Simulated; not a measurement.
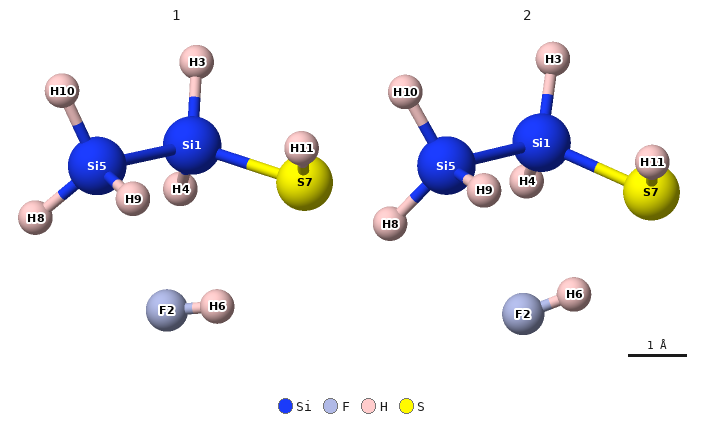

Two geometries of Si$_{2}$H$_{7}$SF, drawn at one scale. One is the start of a relaxation, the other its converged end. The picture is a ball-and-stick view, seen at a tilt.

These are results of RKS r2SCANh-D4/6-31G* in the program, not measurements. Settings: no spin polarisation; force threshold 0.03 eV/Å; at most 50 steps.

Q: Which geometry has the lower energy?

A: Structure 2 is the relaxed one. The run was meant to prepare an end point of a later path (reaction) calculation, from a guessed geometry; whether the relaxed structure still is that end point isn't judged here. The atom that moves furthest after the best rigid fit is H11 (0.24 Å). By element the largest moves are H 0.24 Å, F 0.21 Å, S 0.19 Å, Si 0.06 Å. Near-neighbour distances that change, for instance: F2–H6 0.919 → 0.947 Å, Si1–S7 2.165 → 2.183 Å. After 7 accepted moves (9 points after the start) the energy has fallen by 6.26 kJ/mol. The largest force component goes from 0.84 to 0.025 eV/Å. The line search rejected the trial steps at points 1, 4 of the run, counted from 0. The run took 40 s on 2 threads of Intel(R) Xeon(R) Platinum 8259CL CPU @ 2.50GHz (Skylake/Cascade Lake), with other jobs on the host, peak memory 0.23 GiB.

Limits of the set-up: the start holds two separate molecules, 2.7 Å apart at their closest, whose relative position is a soft coordinate.
